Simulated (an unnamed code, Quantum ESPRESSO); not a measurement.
# The work function of V(110), 5 layers, one monolayer of In on top sites, level by level, part 3 of 10

How much energy does it take to lift an electron out of V(110), 5 layers, one monolayer of In on top sites, and how far do the settings matter?

Quantum ESPRESSO 7.5; plane-wave DFT, PBE, GBRV ultrasoft pseudopotentials; geometry and cross-check by the unnamed code with PAW datasets.

So far. Step 4 (Potential by pp.x): The vacuum is flat to 0.5 meV/Å, so its level is well defined. Inside the slab the curve depends on the local part of the pseudopotentials; only the vacuum level has a meaning of its own. Step 5 (Planar and running averages): Where the running mean is not flat inside, average.x's window, rounded to the grid, doesn't match the spacings there.

## (6) Valence density

The density shows how far the electrons spill into the vacuum.

rho.in reads:

```
&inputpp
  prefix = 'scf'
  outdir = './out'
  filplot = 'rho.dat'
  plot_num = 0
/
```

The run is started by

```
> OMP_NUM_THREADS=1 mpirun -n 4 pp.x -in rho.in > rho.out
```

The program printed:

```text
[banner, memory and clock lines left out]
Program POST-PROC v.7.5 starts

          URL

     ./out/scf.save/

     IMPORTANT: XC functional enforced from input :
     Exchange-correlation= PBE
                           (   1   4   3   4   0   0   0)
     Any further DFT definition will be discarded
     Please, verify this is what you really want

     Check: negative core charge=   -0.000003

     negative rho (up, down):  8.660E-03 0.000E+00

     Adding external electric field

     Computed dipole along edir(3) :
        Dipole                0.0853 Ry au,          0.2168 Debye
        Dipole field          0.0009 Ry au,

        Potential amp.       -0.0894 Ry
        Total length         49.9647 bohr

     Calling punch_plot, plot_num =   0
     Writing data to file  rho.dat
     Message from routine chdens:
     namelist plot not found or invalid, exiting
```

This step gave:

```
electrons by integration : 78.00 e
```

The valence density, planar mean oscillates, so the rows of the table below give means over windows of 2 Å about each position, cut where the curve ends. Its maxima inside the range that stand out by 2 % of the span (Å: e/Å³): 8.4: 1.90, 10.4: 1.89, 12.6: 1.90, 14.6: 1.89, 16.8: 1.92, 19.6: 1.79. Its minima: 9.4: 0.269, 11.5: 0.267, 13.7: 0.279, 15.7: 0.304, 18.1: 0.119.

Mean over planes. The valence density, planar mean by z; means over each step:

```
z (Å)  valence density, planar mean (e/Å³)
    4                               1.8e-4
    6                               0.0161
    8                                0.933
   10                                0.973
   12                                0.950
   14                                0.949
   16                                0.992
   18                                0.320
   20                                0.897
   22                               0.0166
   24                               1.1e-4
```

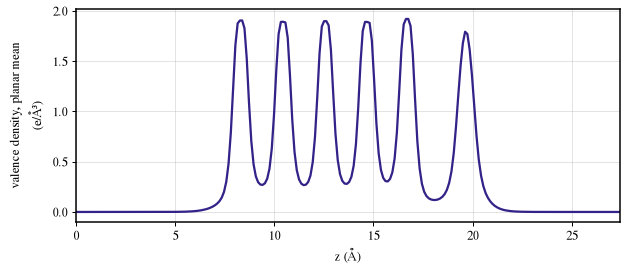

Valence density, planar mean, plotted against z.

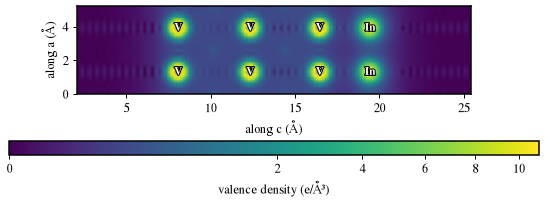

Valence density in the ca plane at fractional y = 0.000, with atoms of V and In within 0.2 Å of it. It is the smooth field of the valence electrons, not physical close to the nuclei. The map starts off the cell's origin, so that atoms lie inside it. The colour scale is stretched toward low values. The far vacuum is left out of the map.

The density integrates to 78.000 electrons, as the 78 of the input ask.

## (7) Projections on atomic orbitals

projwfc.x splits the states by atom and orbital; the spilling says how much the atomic basis misses.

pdos.in reads:

```
&projwfc
  prefix = 'scf'
  outdir = './out'
  filpdos = 'pdos'
  Emin = -2.056
  Emax = 9.944
  DeltaE = 0.1
  ngauss = 0
  degauss = 0.01
/
```

The run is started by

```
> OMP_NUM_THREADS=1 mpirun -n 4 projwfc.x -in pdos.in > pdos.out
```

The program printed:

```text
[banner, memory and clock lines left out]
Program PROJWFC v.7.5 starts

          URL

     ./out/scf.save/

     IMPORTANT: XC functional enforced from input :
     Exchange-correlation= PBE
                           (   1   4   3   4   0   0   0)
     Any further DFT definition will be discarded
     Please, verify this is what you really want

     Check: negative core charge=   -0.000003

     negative rho (up, down):  8.660E-03 0.000E+00

     Adding external electric field

     Computed dipole along edir(3) :
        Dipole                0.0853 Ry au,          0.2168 Debye
        Dipole field          0.0009 Ry au,

        Potential amp.       -0.0894 Ry
        Total length         49.9647 bohr

     Gaussian broadening (read from input): ngauss,degauss=   0    0.010000

     Calling projwave ....
     one sub-group per band group will be used

     linear algebra parallelized on   4 procs

  Problem Sizes
  natomwfc =           59
  nx       =           30
  nbnd     =           47
  nkstot   =           74
  npwx     =         1366
  nkb      =          108

     Atomic states used for projection
     (read from pseudopotential files):

     state #   1: atom   1 (V  ), wfc  1 (l=0 m= 1)
     state #   2: atom   1 (V  ), wfc  2 (l=1 m= 1)
     state #   3: atom   1 (V  ), wfc  2 (l=1 m= 2)
     state #   4: atom   1 (V  ), wfc  2 (l=1 m= 3)
     state #   5: atom   1 (V  ), wfc  3 (l=0 m= 1)
     state #   6: atom   1 (V  ), wfc  4 (l=2 m= 1)
     state #   7: atom   1 (V  ), wfc  4 (l=2 m= 2)
     state #   8: atom   1 (V  ), wfc  4 (l=2 m= 3)
     state #   9: atom   1 (V  ), wfc  4 (l=2 m= 4)
     state #  10: atom   1 (V  ), wfc  4 (l=2 m= 5)
     state #  11: atom   2 (V  ), wfc  1 (l=0 m= 1)
     state #  12: atom   2 (V  ), wfc  2 (l=1 m= 1)
     state #  13: atom   2 (V  ), wfc  2 (l=1 m= 2)
     state #  14: atom   2 (V  ), wfc  2 (l=1 m= 3)
     state #  15: atom   2 (V  ), wfc  3 (l=0 m= 1)
     state #  16: atom   2 (V  ), wfc  4 (l=2 m= 1)
     state #  17: atom   2 (V  ), wfc  4 (l=2 m= 2)
     state #  18: atom   2 (V  ), wfc  4 (l=2 m= 3)
     state #  19: atom   2 (V  ), wfc  4 (l=2 m= 4)
     state #  20: atom   2 (V  ), wfc  4 (l=2 m= 5)
     state #  21: atom   3 (V  ), wfc  1 (l=0 m= 1)
     state #  22: atom   3 (V  ), wfc  2 (l=1 m= 1)
     state #  23: atom   3 (V  ), wfc  2 (l=1 m= 2)
     state #  24: atom   3 (V  ), wfc  2 (l=1 m= 3)
     state #  25: atom   3 (V  ), wfc  3 (l=0 m= 1)
     state #  26: atom   3 (V  ), wfc  4 (l=2 m= 1)
     state #  27: atom   3 (V  ), wfc  4 (l=2 m= 2)
     state #  28: atom   3 (V  ), wfc  4 (l=2 m= 3)
     state #  29: atom   3 (V  ), wfc  4 (l=2 m= 4)
     state #  30: atom   3 (V  ), wfc  4 (l=2 m= 5)
     state #  31: atom   4 (V  ), wfc  1 (l=0 m= 1)
     state #  32: atom   4 (V  ), wfc  2 (l=1 m= 1)
     state #  33: atom   4 (V  ), wfc  2 (l=1 m= 2)
     state #  34: atom   4 (V  ), wfc  2 (l=1 m= 3)
     state #  35: atom   4 (V  ), wfc  3 (l=0 m= 1)
     state #  36: atom   4 (V  ), wfc  4 (l=2 m= 1)
     state #  37: atom   4 (V  ), wfc  4 (l=2 m= 2)
     state #  38: atom   4 (V  ), wfc  4 (l=2 m= 3)
     state #  39: atom   4 (V  ), wfc  4 (l=2 m= 4)
     state #  40: atom   4 (V  ), wfc  4 (l=2 m= 5)
     state #  41: atom   5 (V  ), wfc  1 (l=0 m= 1)
     state #  42: atom   5 (V  ), wfc  2 (l=1 m= 1)
     state #  43: atom   5 (V  ), wfc  2 (l=1 m= 2)
     state #  44: atom   5 (V  ), wfc  2 (l=1 m= 3)
     state #  45: atom   5 (V  ), wfc  3 (l=0 m= 1)
     state #  46: atom   5 (V  ), wfc  4 (l=2 m= 1)
     state #  47: atom   5 (V  ), wfc  4 (l=2 m= 2)
     state #  48: atom   5 (V  ), wfc  4 (l=2 m= 3)
     state #  49: atom   5 (V  ), wfc  4 (l=2 m= 4)
     state #  50: atom   5 (V  ), wfc  4 (l=2 m= 5)
     state #  51: atom   6 (In ), wfc  1 (l=2 m= 1)
     state #  52: atom   6 (In ), wfc  1 (l=2 m= 2)
     state #  53: atom   6 (In ), wfc  1 (l=2 m= 3)
     state #  54: atom   6 (In ), wfc  1 (l=2 m= 4)
     state #  55: atom   6 (In ), wfc  1 (l=2 m= 5)
     state #  56: atom   6 (In ), wfc  2 (l=0 m= 1)
     state #  57: atom   6 (In ), wfc  3 (l=1 m= 1)
     state #  58: atom   6 (In ), wfc  3 (l=1 m= 2)
     state #  59: atom   6 (In ), wfc  3 (l=1 m= 3)

[... projections of each state ...]
Lowdin Charges:

     Atom #   1: total charge =  12.8944, s =  2.8708,
     Atom #   1: total charge =  12.8944, p =  5.9908, pz=  1.9977, px=  1.9956, py=  1.9974,
     Atom #   1: total charge =  12.8944, d =  4.0328, dz2=  0.7663, dxz=  0.7434, dyz=  0.8306, dx2-y2=  0.7927, dxy=  0.8998,
     Atom #   2: total charge =  12.8539, s =  2.8352,
     Atom #   2: total charge =  12.8539, p =  5.9924, pz=  1.9975, px=  1.9974, py=  1.9975,
     Atom #   2: total charge =  12.8539, d =  4.0263, dz2=  0.8073, dxz=  0.7145, dyz=  0.8860, dx2-y2=  0.7558, dxy=  0.8626,
     Atom #   3: total charge =  12.8563, s =  2.8250,
     Atom #   3: total charge =  12.8563, p =  5.9921, pz=  1.9972, px=  1.9976, py=  1.9974,
     Atom #   3: total charge =  12.8563, d =  4.0392, dz2=  0.8337, dxz=  0.7278, dyz=  0.8547, dx2-y2=  0.7711, dxy=  0.8519,
     Atom #   4: total charge =  12.8487, s =  2.7969,
     Atom #   4: total charge =  12.8487, p =  5.9910, pz=  1.9966, px=  1.9976, py=  1.9968,
     Atom #   4: total charge =  12.8487, d =  4.0608, dz2=  0.8086, dxz=  0.7255, dyz=  0.9265, dx2-y2=  0.7453, dxy=  0.8548,
     Atom #   5: total charge =  12.8533, s =  2.8097,
     Atom #   5: total charge =  12.8533, p =  5.9900, pz=  1.9965, px=  1.9962, py=  1.9972,
     Atom #   5: total charge =  12.8533, d =  4.0536, dz2=  0.8541, dxz=  0.7042, dyz=  0.7660, dx2-y2=  0.7978, dxy=  0.9316,
     Atom #   6: total charge =  13.0258, s =  1.1186,
     Atom #   6: total charge =  13.0258, p =  1.9520, pz=  0.6809, px=  0.6797, py=  0.5914,
     Atom #   6: total charge =  13.0258, d =  9.9551, dz2=  1.9921, dxz=  1.9963, dyz=  1.9975, dx2-y2=  1.9898, dxy=  1.9795,
     Spilling Parameter:   0.0086
```

Read from the output:

| Property | Result |
| --- | --- |
| spilling of the projection | 0.0086 |

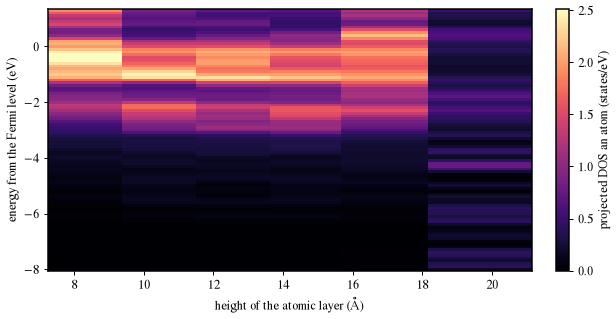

Projected DOS an atom over height of the atomic layer and energy from the Fermi level. Columns are the atomic layers from the bottom up.

The atomic orbitals miss 0.9 % of the occupied states; for empty states the projections can miss much more.

## (8) Self-consistent run, with startingpot = atomic

A first try, with the settings that serve most slabs.

esm.try.in reads:

```
&control
  prefix = 'esm'
  outdir = './out'
  pseudo_dir = './pseudo'
  calculation = 'scf'
  tprnfor = .true.
/
&system
  ibrav = 0
  nat = 6
  ntyp = 2
  ecutwfc = 40
  ecutrho = 200
  occupations = 'smearing'
  smearing = 'mv'
  degauss = 0.02
  assume_isolated = 'esm'
  esm_bc = 'bc1'
/
&electrons
  conv_thr = 1e-07
  mixing_beta = 0.4
  electron_maxstep = 120
  mixing_mode = 'local-TF'
/
ATOMIC_SPECIES
  V   50.9415  v_pbe_v1.4.uspp.F.UPF
  In  114.8180  in_pbe_v1.4.uspp.F.UPF
CELL_PARAMETERS angstrom
  2.13546247920000 -1.51000000000000 0.00000000000000
  2.13546247920000 1.51000000000000 0.00000000000000
  0.00000000000000 0.00000000000000 27.54184991670000
ATOMIC_POSITIONS crystal
  V   0.000000000000 0.000000000000 -0.206244900991
  V   0.500000000000 0.500000000000 -0.128709714191
  V   0.000000000000 0.000000000000 -0.051174527391
  V   0.500000000000 0.500000000000 0.024901396868
  V   -0.000000000000 -0.000000000000 0.098455375879
  In  -0.000000000000 -0.000000000000 0.206244900991
K_POINTS automatic
  12 12 1 0 0 0
```

The run is started by

```
> OMP_NUM_THREADS=1 mpirun -n 4 pw.x -nk 4 -in esm.try.in > esm.try.out
```

The program printed:

```text
[banner, memory and clock lines left out]
Program PWSCF v.7.5 starts

          URL

     Message from routine setup:
     using ibrav=0 with symmetry is DISCOURAGED, use correct ibrav instead

     G-vector sticks info

     bravais-lattice index     =            0
     lattice parameter (alat)  =       4.9424  a.u.
     unit-cell volume          =    1198.6395 (a.u.)^3
     number of atoms/cell      =            6
     number of atomic types    =            2
     number of electrons       =        78.00
     number of Kohn-Sham states=           47
     kinetic-energy cutoff     =      40.0000  Ry
     charge density cutoff     =     200.0000  Ry
     scf convergence threshold =      1.0E-07
     mixing beta               =       0.4000
     number of iterations used =            8  local-TF  mixing
     Exchange-correlation=  SLA  PW   PBX  PBC
                           (   1   4   3   4   0   0   0)

     Effective Screening Medium Method
     Boundary Conditions: Vacuum-Slab-Vacuum
     total charge in unit cell        =   0.0000
     grid points for fit at edges     =        4

     celldm(1)=   4.942384  celldm(2)=   0.000000  celldm(3)=   0.000000
     celldm(4)=   0.000000  celldm(5)=   0.000000  celldm(6)=   0.000000

     crystal axes: (cart. coord. in units of alat)
               a(1) = (   0.816497  -0.577350   0.000000 )
               a(2) = (   0.816497   0.577350   0.000000 )
               a(3) = (   0.000000   0.000000  10.530659 )

     reciprocal axes: (cart. coord. in units 2 pi/alat)
               b(1) = (  0.612372 -0.866025  0.000000 )
               b(2) = (  0.612372  0.866025 -0.000000 )
               b(3) = ( -0.000000  0.000000  0.094961 )

     PseudoPot. # 1 for V  read from file:
     ./pseudo/v_pbe_v1.4.uspp.F.UPF
     Pseudo is Ultrasoft + core correction, Zval = 13.0
     Generated by new atomic code, or converted to UPF format
     Using radial grid of  853 points,  6 beta functions with:
                l(1) =   0
                l(2) =   0
                l(3) =   1
                l(4) =   1
                l(5) =   2
                l(6) =   2
     Q(r) pseudized with  8 coefficients,  rinner =    1.100   1.100   1.100
                                                       1.100   1.100

     PseudoPot. # 2 for In read from file:
     ./pseudo/in_pbe_v1.4.uspp.F.UPF
     Pseudo is Ultrasoft + core correction, Zval = 13.0
     Generated by new atomic code, or converted to UPF format
     Using radial grid of  889 points,  6 beta functions with:
                l(1) =   0
                l(2) =   0
                l(3) =   1
                l(4) =   1
                l(5) =   2
                l(6) =   2
     Q(r) pseudized with  6 coefficients,  rinner =    1.400   1.400   1.400
                                                       1.400   1.400

[...]
c_bands:  3 eigenvalues not converged
     c_bands:  2 eigenvalues not converged
     c_bands:  1 eigenvalues not converged
     c_bands:  4 eigenvalues not converged
     c_bands:  3 eigenvalues not converged
     c_bands:  1 eigenvalues not converged
     c_bands:  5 eigenvalues not converged
     c_bands:  2 eigenvalues not converged
     c_bands:  1 eigenvalues not converged
     c_bands:  3 eigenvalues not converged
     ethr =  4.02E-03,  avg # of iterations = 19.0

     negative rho (up, down):  2.203E-01 0.000E+00

     total energy              =    -861.28286148 Ry
     estimated scf accuracy    <     381.98007318 Ry

     iteration #114     ecut=    40.00 Ry     beta= 0.40
     Davidson diagonalization with overlap
     ethr =  4.02E-03,  avg # of iterations =  1.6

     negative rho (up, down):  8.146E-02 0.000E+00

     total energy              =    -856.67861536 Ry
     estimated scf accuracy    <     315.25260952 Ry

     iteration #115     ecut=    40.00 Ry     beta= 0.40
     Davidson diagonalization with overlap
     ethr =  4.02E-03,  avg # of iterations =  5.5

     negative rho (up, down):  1.541E-01 0.000E+00

     total energy              =    -858.14791425 Ry
     estimated scf accuracy    <      13.37635065 Ry

     iteration #116     ecut=    40.00 Ry     beta= 0.40
     Davidson diagonalization with overlap
     c_bands:  4 eigenvalues not converged
     c_bands:  1 eigenvalues not converged
     ethr =  4.02E-03,  avg # of iterations = 11.7

     negative rho (up, down):  1.663E-01 0.000E+00

     total energy              =    -858.69461147 Ry
     estimated scf accuracy    <      12.68141699 Ry

     iteration #117     ecut=    40.00 Ry     beta= 0.40
     Davidson diagonalization with overlap
     ethr =  4.02E-03,  avg # of iterations =  1.5

     negative rho (up, down):  1.682E-01 0.000E+00

     total energy              =    -859.32608742 Ry
     estimated scf accuracy    <      61.57650957 Ry

     iteration #118     ecut=    40.00 Ry     beta= 0.40
     Davidson diagonalization with overlap
     ethr =  4.02E-03,  avg # of iterations =  1.0

     negative rho (up, down):  2.881E-01 0.000E+00

     total energy              =    -858.61431545 Ry
     estimated scf accuracy    <      38.24437061 Ry

     iteration #119     ecut=    40.00 Ry     beta= 0.40
     Davidson diagonalization with overlap
     ethr =  4.02E-03,  avg # of iterations =  1.1

     negative rho (up, down):  3.460E-01 0.000E+00

     total energy              =    -859.87790274 Ry
     estimated scf accuracy    <       7.34218324 Ry

     iteration #120     ecut=    40.00 Ry     beta= 0.40
     Davidson diagonalization with overlap
     ethr =  4.02E-03,  avg # of iterations =  1.1

     negative rho (up, down):  4.962E-01 0.000E+00

     total energy              =    -859.72785196 Ry
     estimated scf accuracy    <      23.30896953 Ry

     End of self-consistent calculation

     convergence NOT achieved after 120 iterations: stopping

     XML data file, charge density

Note: The following floating-point exceptions are signalling: IEEE_DIVIDE_BY_ZERO IEEE_UNDERFLOW_FLAG
Note: The following floating-point exceptions are signalling: IEEE_DIVIDE_BY_ZERO IEEE_UNDERFLOW_FLAG
Note: The following floating-point exceptions are signalling: IEEE_DIVIDE_BY_ZERO IEEE_UNDERFLOW_FLAG
Note: The following floating-point exceptions are signalling: IEEE_DIVIDE_BY_ZERO IEEE_UNDERFLOW_FLAG
```

The run ended without convergence. The estimated SCF accuracy went from 1.47e+04 Ry in the first cycle kept to 3.13 Ry at best and 23.3 Ry in the last.

From atomic densities this run did not converge under open boundaries; a start from the density of a periodic run is one way round.

(Continued in part 4 of 10.)

[Logs are printed without paths, hosts, clocks, repeated set-up lines and the standing remarks that a program may print on its own settings, such as how far it seeks lower states.]

[Hosts, paths, dates, database ids (printed as entryN), source tags and the programs' standing remarks are cut or masked in the printed files.]

[Maps of the electrostatic potential energy from the unnamed code leave out the sawtooth potential of an applied field or a dipole correction, so their vacuum need not be flat; planar profiles and work functions include it.]
